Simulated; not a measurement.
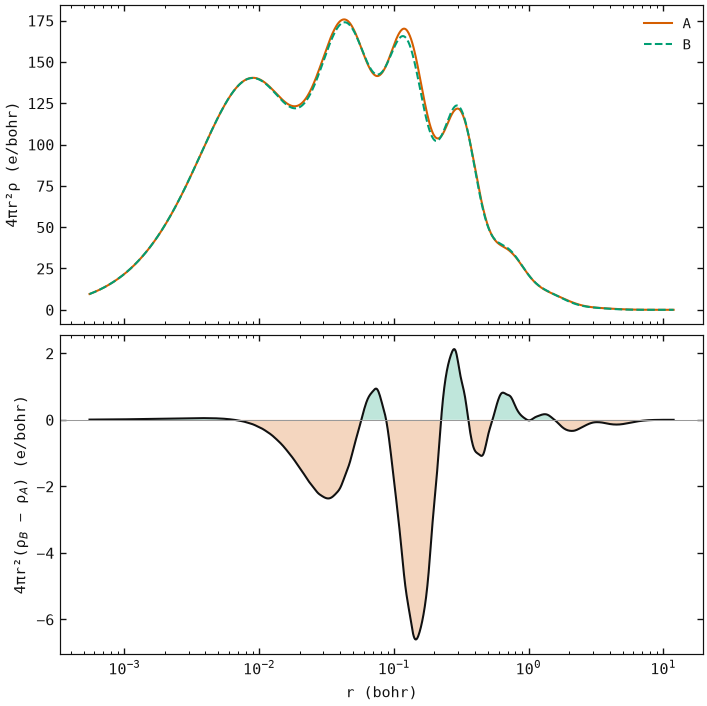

Two charge states of protactinium were computed: Pa²⁺ in [Ne] 3s2 3p5 3d10 4s2 4p6 4d10 4f14 5s2 5p6 5d10 5f2 6s2 6p6 7s2 (3p1/2: 2, 3p3/2: 3, 5f5/2: 2); Pa⁺ in [Rn] 5f2 7s2 (5f5/2: 2). The calculation used the in-house radial solver at this level: Dirac Kohn-Sham, PBE, spin-unpolarised, spherical densities, finite nucleus.

The plot shows both radial densities and the radial density of run B less that of run A; on the logarithmic r axis, areas aren't charges.

### Which run is A and which is B? Where does the charge move?

A is Pa⁺ in [Rn] 5f2 7s2 (5f5/2: 2); B is Pa²⁺ in [Ne] 3s2 3p5 3d10 4s2 4p6 4d10 4f14 5s2 5p6 5d10 5f2 6s2 6p6 7s2 (3p1/2: 2, 3p3/2: 3, 5f5/2: 2). B holds 0.43 electrons more than A where the difference is positive (most at r = 0.28 bohr) and 1.4 electrons fewer where it is negative (most at r = 0.15 bohr), a net change of −1. The energy of B less that of A is 4144 eV.

Timing: of two timed runs behind this, the shorter took 0.25 s of wall time and the longer 0.26 s, on one thread (processor not recorded).
